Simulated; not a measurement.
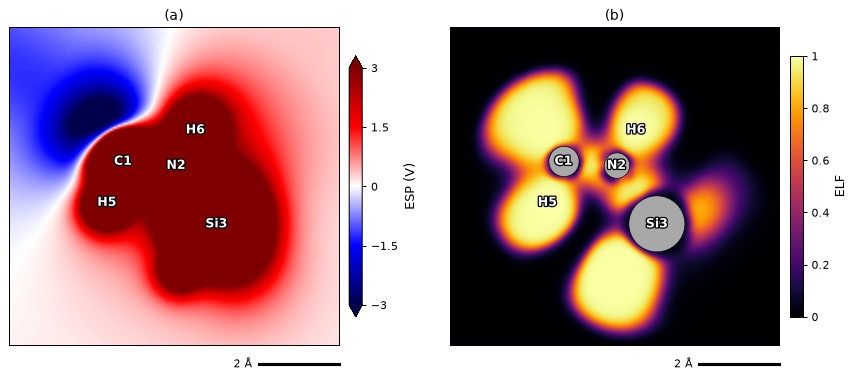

CH4ClNSi. (a) molecular electrostatic potential; (b) electron localisation function on the plane of atoms Si3, N2 and H6. Grey discs cover the atomic cores in the ELF map.

The calculation used RHF/def2-SVP.

Input file:

```
crystal:
  periodic: [false, false, false]
  atoms:
    - { symbol: C, position_ang: [-0.2768, 1.3874, -0.056] }
    - { symbol: "N", position_ang: [-0.0591, 0.542, 0.8235] }
    - { symbol: Si, position_ang: [0.3065, -1.041, 0.223] }
    - { symbol: Cl, position_ang: [-1.1869, -1.8474, -0.7457] }
    - { symbol: H, position_ang: [-0.3213, 1.2568, -1.1791] }
    - { symbol: H, position_ang: [-0.21067, 1.18858, 1.62385] }
    - { symbol: H, position_ang: [1.4721, -0.9168, -0.7385] }
    - { symbol: H, position_ang: [0.7414, -1.9085, 1.362] }
basis:
  gaussian: { orbitals: def2-SVP }
hamiltonian:
  xc: hf
relax:
  f_tol: 0.02
  max_steps: 50
output:
  orbitals: {}
```

Launched as:

```sh
dft run input.yaml --threads 1 --pin off --max-ram 2048MiB --backend cpu --events-out ev --progress --plain --runs-dir out
```

The fields are those of the relaxed geometry.

> Read the bonding off the picture.

- The section cuts through C, N, Si and H sites.
- C–N (1.33 Å): the ELF peaks at about 0.95 between the atoms, as expected for localised, covalent bonding.
- Si–N (1.76 Å): the ELF peaks at about 0.95 between the atoms (a shared but strongly polarised pair).
- N–H (1.01 Å): the ELF climbs to about 1 towards the hydrogen, as it does in any bond to H; an ordinary covalent bond to hydrogen.
- C–H (1.10 Å): the ELF climbs to about 1 towards the hydrogen; a covalent bond by its length.
- The ELF also peaks beside C1, away from the bonds: lone-pair regions.
- Outside the dense part of the molecule the potential is most negative (−3.8 V) near C1.

Cost: the run behind this (8 atoms in its input) needed 29 s of wall time on one thread (processor not recorded). The program was a development build.
